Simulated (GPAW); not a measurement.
## Screening of a field by 1T-ZnBr2 monolayer

How does 1T-ZnBr2 monolayer screen a perpendicular field?

Calculated with GPAW 26.7.0; GPAW, PAW setups; layer in a repeated cell with vacuum, relaxation of atoms and in-plane cell, in the first sound run; inputs show where later runs differ.

## (1) Set-up

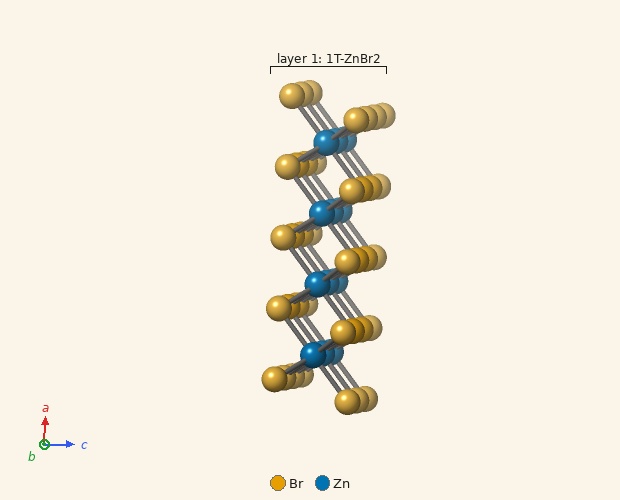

The cell as given, from the side, with the c axis across the page (bromine orange, zinc blue). 3×2×1 cells are drawn. Some periodic images of atoms are drawn too.

The cell holds 3 atoms: 2 Br and 1 Zn. Cell: a = 3.315 Å, b = 3.315 Å, c = 16.827 Å, α = 90.0°, β = 90.0°, γ = 120.0°. Vacuum lies along c.

## (2) Relaxation

The atoms are relaxed first, since the surface dipole, and with it the work function, follows the positions of the outer layers.

File run.py:

```python
import json
import numpy as np
from ase import Atoms
from ase.filters import FrechetCellFilter
from ase.optimize import BFGS
from gpaw import GPAW, PW

slab = Atoms(
    ['Br', 'Zn', 'Br'],
    positions=[
        [1.65730, 0.95684, 7.00000],
        [0.00000, 0.00000, 8.41332],
        [-0.00000, 1.91368, 9.82663]],
    cell=[[3.31459, 0.0, 0.0], [-1.6573, 2.87052, 0.0], [0.0, 0.0, 16.8266]],
    pbc=[True, True, True])

slab.calc = GPAW(mode=PW(600), xc='PBE', kpts={'size': (12, 12, 1), 'gamma': True},
                 occupations={'name': 'fermi-dirac', 'width': 0.05}, nbands='160%',
                 convergence={'density': 1e-05}, maxiter=200,
                 symmetry={'tolerance': 1e-3}, txt='slab.txt')
result = {}
# The in-plane cell is free; stress needs a cell that repeats along all three vectors
path = []
opt = BFGS(FrechetCellFilter(slab, mask=[1, 1, 0, 0, 0, 1]), maxstep=0.2)
opt.attach(lambda: path.append((slab.get_potential_energy(), slab.positions.tolist(), slab.get_forces().tolist())))
result['relaxed'] = bool(opt.run(fmax=0.02, steps=45))
result['path'] = path
result['cell'] = slab.cell.tolist()
print('in-plane lattice', slab.cell.cellpar().round(4)[[0, 1, 5]])
energy = slab.get_potential_energy()
fermi = slab.calc.get_fermi_level()
v = slab.calc.get_electrostatic_potential().mean((0, 1)) - fermi
n = slab.calc.get_pseudo_density().mean((0, 1))
L = slab.cell[2, 2]
z = np.arange(len(v)) * L / len(v)
low, high = slab.positions[:, 2].min(), slab.positions[:, 2].max()
below, above = np.interp([low - 4.8, high + 4.8], z, v)
slopes = [np.interp(x, z, np.gradient(v, z)) for x in (low - 4.8, high + 4.8)]
eps = np.array([[slab.calc.get_eigenvalues(k, s) for k in range(len(slab.calc.get_ibz_k_points()))]
                for s in range(slab.calc.get_number_of_spins())]) - fermi
top, bottom = eps[eps < 0].max(), eps[eps > 0].min()
dipole = slab.get_dipole_moment()[2]
print(f'energy {energy:.4f} eV, Fermi level {fermi:.4f} eV, dipole {dipole:.5f} e A')
print(f'potential 4.8 A off the faces, from the Fermi level: lower {below:.4f} eV, upper {above:.4f} eV')
print(f'slope of the potential there: lower {slopes[0]:.5f}, upper {slopes[1]:.5f} eV/A')
print(f'nearest levels on the mesh: {top:.4f} and {bottom:.4f} eV')
print('magnetic moment', round(slab.get_magnetic_moment(), 3))
result.update(energy=energy, fermi=fermi, dipole=dipole, below=below, above=above, slopes=slopes, edges=[top, bottom],
              z=z.tolist(), v=v.tolist(), n=n.tolist(), positions=slab.positions.tolist(),
              forces=slab.get_forces(apply_constraint=False).tolist(), moments=slab.get_magnetic_moments().tolist())
json.dump(result, open('result.json', 'w'))
```

Started as:

```console
$ OMP_NUM_THREADS=1 OPENBLAS_NUM_THREADS=1 python run.py
```

What it wrote:

```text
Step          Energy          fmax
BFGS:    0       -5.317287        3.954356
BFGS:    1       -5.905294        2.987362
BFGS:    2       -6.701734        1.069211
BFGS:    3       -6.798907        0.510390
BFGS:    4       -6.820761        0.439539
BFGS:    5       -6.833306        0.474913
BFGS:    6       -6.856592        0.438319
BFGS:    7       -6.879172        0.281757
BFGS:    8       -6.890540        0.094963
BFGS:    9       -6.892156        0.024540
BFGS:   10       -6.892248        0.002380
in-plane lattice [  3.7972   3.7972 120.0001]
energy -6.8922 eV, Fermi level -2.0976 eV, dipole 0.00024 e A
potential 4.8 A off the faces, from the Fermi level: lower 5.2665 eV, upper 5.2654 eV
slope of the potential there: lower 0.00025, upper 0.00029 eV/A
nearest levels on the mesh: -1.8223 and 1.6785 eV
magnetic moment 0.0
```

It took 5.1 min on 1 thread of INTEL XEON PLATINUM 8581C at 2.10GHz (Emerald Rapids), shared host; peak memory 0.45 GiB.

This step gave:

```yaml
dipole_along_the_normal: 2.44e-4 e·Å
levels_nearest_the_fermi_level_on_the_mesh: -1.822, 1.679 eV from the Fermi level
```

Table of electrostatic potential energy of an electron (without an applied field's), less the Fermi level, planar mean by z:

| z (Å) | electrostatic potential energy of an electron (without an applied field's), less the Fermi level, planar mean (eV) |
| --- | --- |
| 0 | 5.27 |
| 2 | 5.27 |
| 4 | 5.26 |
| 6 | 2.89 |
| 8 | -4.11 |
| 10 | -11.6 |
| 12 | 5.21 |
| 14 | 5.27 |
| 16 | 5.27 |

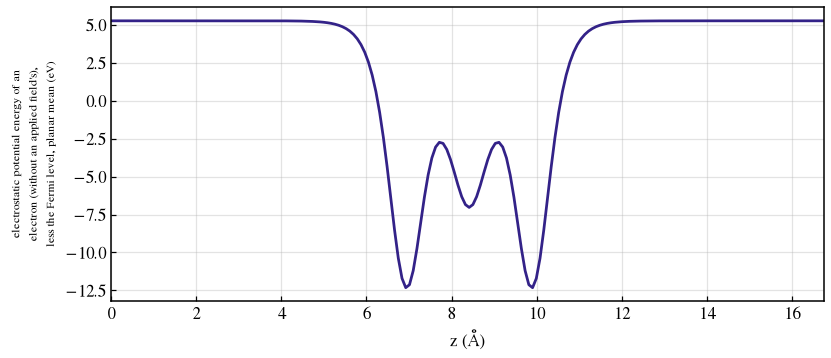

Electrostatic potential energy of an electron (without an applied field's), less the Fermi level, planar mean against z.

Pseudo valence density, planar mean against z:

```csv
z (Å),"pseudo valence density, planar mean (e/Å³)"
3,1.0e-5
4,2.3e-4
5,0.00565
6,0.126
7,0.317
8,0.537
9,0.360
10,0.310
11,0.0770
12,0.00325
13,1.4e-4
14,5.9e-6
```

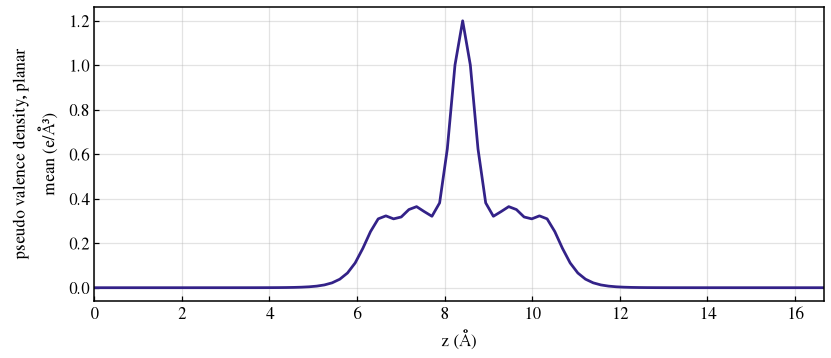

Pseudo valence density, planar mean against z.

The relaxation lowered the energy of the cell by 1.57 eV (energies extrapolated to zero smearing; the optimiser's log prints free energies). The largest force left on a free atom is 0.0024 eV/Å.

## (3) Plane waves, PBE

With the geometry fixed, the planar mean of the potential gives the vacuum level on each side.

This step: GPAW, PAW setups; slab in vacuum (GPAW 26.7.0).

The cell differs from the one that the last finished run ended in (c 16.827 → 16.965 Å).

Edit run.py of step 2 so:

```diff
@@ -3,4 +3,2 @@
 from ase import Atoms
-from ase.filters import FrechetCellFilter
-from ase.optimize import BFGS
 from gpaw import GPAW, PW
@@ -10,21 +8,14 @@
     positions=[
-        [1.65730, 0.95684, 7.00000],
-        [0.00000, 0.00000, 8.41332],
-        [-0.00000, 1.91368, 9.82663]],
-    cell=[[3.31459, 0.0, 0.0], [-1.6573, 2.87052, 0.0], [0.0, 0.0, 16.8266]],
-    pbc=[True, True, True])
+        [1.89863, 1.09617, 7.00000],
+        [-0.00000, 0.00000, 8.48265],
+        [0.00000, 2.19234, 9.96528]],
+    cell=[[3.79724, 0.0, 0.0], [-1.89863, 3.28851, 0.0], [0.0, 0.0, 16.9653]],
+    pbc=[True, True, False])
 
-slab.calc = GPAW(mode=PW(600), xc='PBE', kpts={'size': (12, 12, 1), 'gamma': True},
+slab.calc = GPAW(mode=PW(400), xc='PBE', kpts={'size': (12, 12, 1), 'gamma': True},
                  occupations={'name': 'fermi-dirac', 'width': 0.05}, nbands='160%',
                  convergence={'density': 1e-05}, maxiter=200,
+                 poissonsolver={'dipolelayer': 'xy'},
                  symmetry={'tolerance': 1e-3}, txt='slab.txt')
 result = {}
-# The in-plane cell is free; stress needs a cell that repeats along all three vectors
-path = []
-opt = BFGS(FrechetCellFilter(slab, mask=[1, 1, 0, 0, 0, 1]), maxstep=0.2)
-opt.attach(lambda: path.append((slab.get_potential_energy(), slab.positions.tolist(), slab.get_forces().tolist())))
-result['relaxed'] = bool(opt.run(fmax=0.02, steps=45))
-result['path'] = path
-result['cell'] = slab.cell.tolist()
-print('in-plane lattice', slab.cell.cellpar().round(4)[[0, 1, 5]])
 energy = slab.get_potential_energy()
```

What it wrote:

```text
energy -6.8432 eV, Fermi level -1.8405 eV, dipole -0.00031 e A
potential 4.8 A off the faces, from the Fermi level: lower 4.9819 eV, upper 4.9842 eV
slope of the potential there: lower -0.00003, upper 0.00003 eV/A
nearest levels on the mesh: -2.1043 and 1.3914 eV
magnetic moment 0.0
```

Wall time 19 s (1 thread); peak memory 0.2 GiB.

Numbers from this step:

- dipole along the normal: -3.05e-4 e·Å
- levels nearest the Fermi level on the mesh: -2.104, 1.391 eV from the Fermi level
- upper work function: 4.984 eV
- lower work function: 4.982 eV
- upper ionisation energy: 7.089 eV

Table of electrostatic potential energy of an electron (without an applied field's), less the Fermi level, planar mean by z:

```
z (Å)  electrostatic potential energy of an electron (without an applied field's), less the Fermi level, planar mean (eV)
    0                                                                                                                4.98
    2                                                                                                                4.98
    4                                                                                                                4.98
    6                                                                                                                3.07
    8                                                                                                               -3.83
   10                                                                                                               -12.4
   12                                                                                                                4.91
   14                                                                                                                4.98
   16                                                                                                                4.98
```

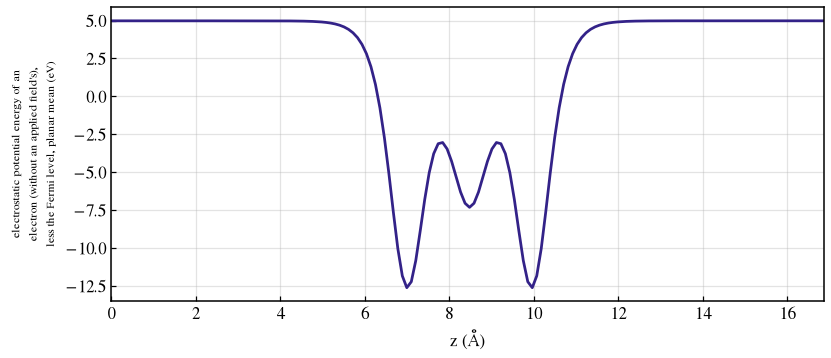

Electrostatic potential energy of an electron (without an applied field's), less the Fermi level, planar mean against z.

The pseudo valence density, planar mean by z:

| z (Å) | pseudo valence density, planar mean (e/Å³) |
| --- | --- |
| 3 | 7.7e-6 |
| 4 | 1.9e-4 |
| 5 | 0.00460 |
| 6 | 0.106 |
| 7 | 0.309 |
| 8 | 0.450 |
| 9 | 0.422 |
| 10 | 0.311 |
| 11 | 0.0943 |
| 12 | 0.00413 |
| 13 | 1.7e-4 |
| 14 | 6.4e-6 |

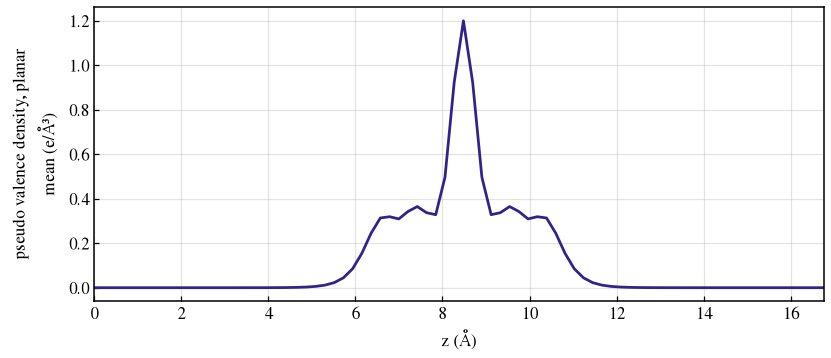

Pseudo valence density, planar mean against z.

The layer is gapped, so the Fermi level lies somewhere inside the gap, set by smearing and numerics, and these work functions are no property of the material; the band edges below the vacuum level are. The potential is flat to 3.4e-5 eV/Å where it is read, so the vacuum is wide enough.

## (4) In a field

A uniform field along the normal polarises the slab; the atoms stay fixed, so this is the electronic response alone.

Edit run.py of step 3 so:

```diff
@@ -4,2 +4,3 @@
 from gpaw import GPAW, PW
+from gpaw.external import ConstantElectricField
 
@@ -18,2 +19,3 @@
                  poissonsolver={'dipolelayer': 'xy'},
+                 external=ConstantElectricField(-0.2, [0, 0, 1]),
                  symmetry={'tolerance': 1e-3}, txt='slab.txt')
```

What it wrote:

```text
energy -6.8495 eV, Fermi level -1.9309 eV, dipole -0.06305 e A
potential 4.8 A off the faces, from the Fermi level: lower 4.6176 eV, upper 5.5312 eV
slope of the potential there: lower -0.00004, upper 0.00009 eV/A
nearest levels on the mesh: -2.0112 and 1.4799 eV
magnetic moment 0.0
```

It took 54 s on 1 thread; peak memory 0.34 GiB.

Numbers from this step:

| Quantity | Value |
| --- | --- |
| dipole along the normal | -0.06305 e·Å |
| levels nearest the Fermi level on the mesh | -2.011, 1.480 eV from the Fermi level |
| potential below the slab, the applied field's own ramp left out | 4.618 eV from the Fermi level |
| potential above the slab, the applied field's own ramp left out | 5.531 eV from the Fermi level |

Electrostatic potential energy of an electron (without an applied field's), less the Fermi level, planar mean against z:

```csv
z (Å),"electrostatic potential energy of an electron (without an applied field's), less the Fermi level, planar mean (eV)"
0,5.07
1,4.62
2,4.62
3,4.62
4,4.61
5,4.54
6,2.76
7,-12.8
8,-3.82
9,-3.40
10,-12.0
11,3.77
12,5.45
13,5.53
14,5.53
15,5.53
16,5.53
```

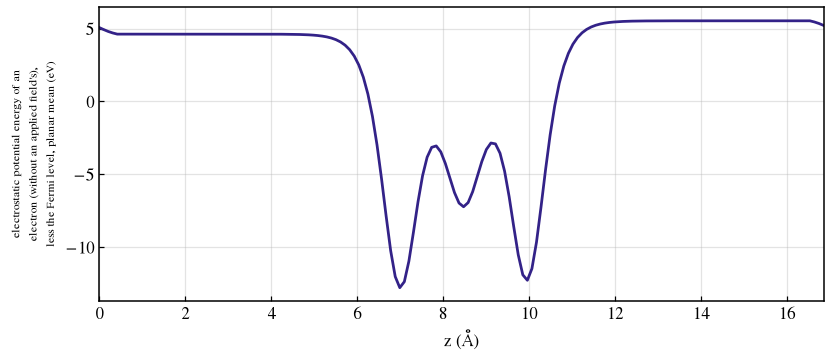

Electrostatic potential energy of an electron (without an applied field's), less the Fermi level, planar mean against z.

Force by atom:

```csv
atom,x (eV/Å),y (eV/Å),z (eV/Å),size
Br1,0.0000,0.0000,0.0388,0.0388
Zn2,0.0000,0.0000,-0.0843,0.0843
Br3,0.0000,0.0000,0.0460,0.0460
```

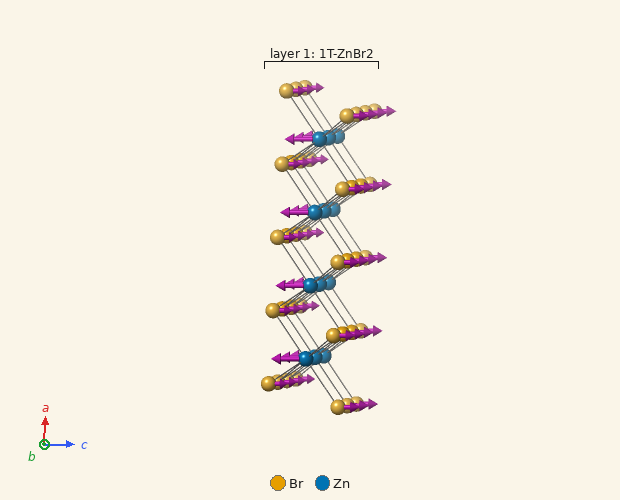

Force as arrows, the longest 0.0843 eV/Å. 3×2×1 cells are drawn. Some periodic images of atoms are drawn too.

The dipole is now -0.0630 e Å, against -3.1e-4 in the run without a field.

## (5) Field on

Edit run.py of step 4 so:

```diff
@@ -19,3 +19,3 @@
                  poissonsolver={'dipolelayer': 'xy'},
-                 external=ConstantElectricField(-0.2, [0, 0, 1]),
+                 external=ConstantElectricField(-0.1, [0, 0, 1]),
                  symmetry={'tolerance': 1e-3}, txt='slab.txt')
```

What it wrote:

```text
energy -6.8447 eV, Fermi level -1.9721 eV, dipole -0.03151 e A
potential 4.8 A off the faces, from the Fermi level: lower 4.8867 eV, upper 5.3434 eV
slope of the potential there: lower -0.00005, upper 0.00007 eV/A
nearest levels on the mesh: -1.9721 and 1.5225 eV
magnetic moment 0.0
```

It took 56 s on 1 thread; peak memory 0.35 GiB.

Numbers from this step:

```yaml
dipole_along_the_normal: -0.03151 e·Å
levels_nearest_the_fermi_level_on_the_mesh: -1.972, 1.522 eV from the Fermi level
potential_below_the_slab_the_applied_field_s_own_ramp_left_out: 4.887 eV from the Fermi level
potential_above_the_slab_the_applied_field_s_own_ramp_left_out: 5.343 eV from the Fermi level
```

The electrostatic potential energy of an electron (without an applied field's), less the Fermi level, planar mean by z:

```csv
z (Å),"electrostatic potential energy of an electron (without an applied field's), less the Fermi level, planar mean (eV)"
0,5.12
1,4.89
2,4.89
3,4.89
4,4.88
5,4.81
6,3.00
7,-12.6
8,-3.74
9,-3.40
10,-12.1
11,3.60
12,5.27
13,5.34
14,5.34
15,5.34
16,5.34
```

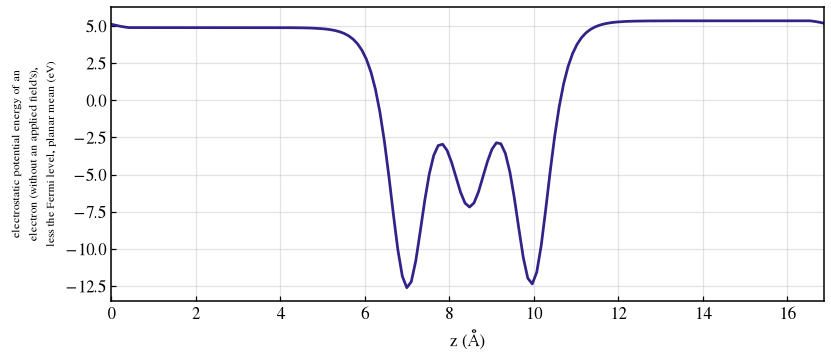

Electrostatic potential energy of an electron (without an applied field's), less the Fermi level, planar mean against z.

The dipole is now -0.0315 e Å, against -3.1e-4 in the run without a field.

## (6) In a field

Edit run.py of step 5 so:

```diff
@@ -19,3 +19,3 @@
                  poissonsolver={'dipolelayer': 'xy'},
-                 external=ConstantElectricField(-0.1, [0, 0, 1]),
+                 external=ConstantElectricField(-0.05, [0, 0, 1]),
                  symmetry={'tolerance': 1e-3}, txt='slab.txt')
```

What it wrote:

```text
energy -6.8435 eV, Fermi level -1.9855 eV, dipole -0.01575 e A
potential 4.8 A off the faces, from the Fermi level: lower 5.0141 eV, upper 5.2424 eV
slope of the potential there: lower -0.00005, upper 0.00007 eV/A
nearest levels on the mesh: -1.9592 and 1.5362 eV
magnetic moment 0.0
```

Run time: 51 s. Hardware: 1 thread; peak memory 0.34 GiB.

Table of electrostatic potential energy of an electron (without an applied field's), less the Fermi level, planar mean by z:

```
z (Å)  electrostatic potential energy of an electron (without an applied field's), less the Fermi level, planar mean (eV)
    0                                                                                                                5.13
    2                                                                                                                5.01
    4                                                                                                                5.01
    6                                                                                                                3.11
    8                                                                                                               -3.71
   10                                                                                                               -12.2
   12                                                                                                                5.17
   14                                                                                                                5.24
   16                                                                                                                5.24
```

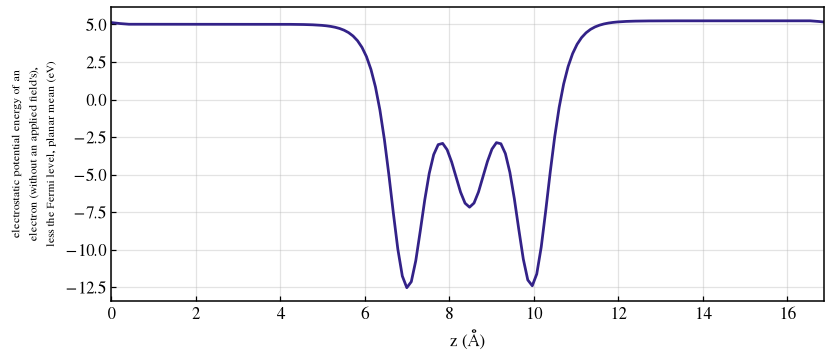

Electrostatic potential energy of an electron (without an applied field's), less the Fermi level, planar mean, plotted against z.

## (7) In a field

Edit run.py of step 6 so:

```diff
@@ -19,3 +19,3 @@
                  poissonsolver={'dipolelayer': 'xy'},
-                 external=ConstantElectricField(-0.05, [0, 0, 1]),
+                 external=ConstantElectricField(0.05, [0, 0, 1]),
                  symmetry={'tolerance': 1e-3}, txt='slab.txt')
```

What it wrote:

```text
energy -6.8435 eV, Fermi level -1.9849 eV, dipole 0.01576 e A
potential 4.8 A off the faces, from the Fermi level: lower 5.2419 eV, upper 5.0135 eV
slope of the potential there: lower -0.00007, upper 0.00005 eV/A
nearest levels on the mesh: -1.9598 and 1.5356 eV
magnetic moment 0.0
```

The job ended after 51 s (1 thread; peak memory 0.34 GiB).

The electrostatic potential energy of an electron (without an applied field's), less the Fermi level, planar mean by z:

| z (Å) | electrostatic potential energy of an electron (without an applied field's), less the Fermi level, planar mean (eV) |
| --- | --- |
| 0 | 5.13 |
| 2 | 5.24 |
| 4 | 5.24 |
| 6 | 3.31 |
| 8 | -3.67 |
| 10 | -12.3 |
| 12 | 4.94 |
| 14 | 5.01 |
| 16 | 5.01 |

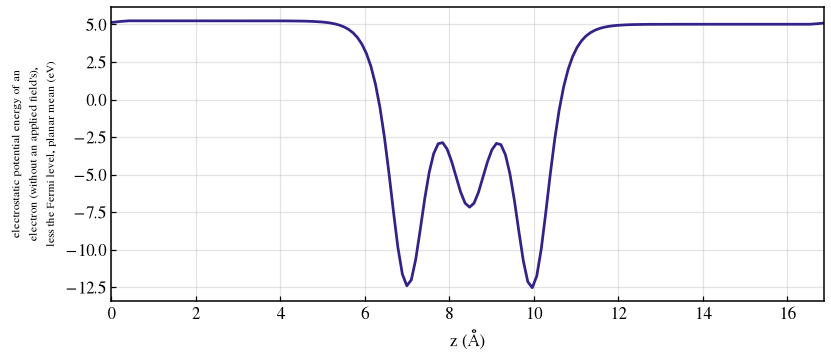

Electrostatic potential energy of an electron (without an applied field's), less the Fermi level, planar mean, plotted against z.

(Part 1 of 2 ends here.)

[Logs are printed without paths, hosts, clocks, repeated set-up lines and the standing remarks that a program may print on its own settings, such as how far it seeks lower states.]

[Hosts, paths, dates, database ids (printed as entryN), source tags and the programs' standing remarks are cut or masked in the printed files.]
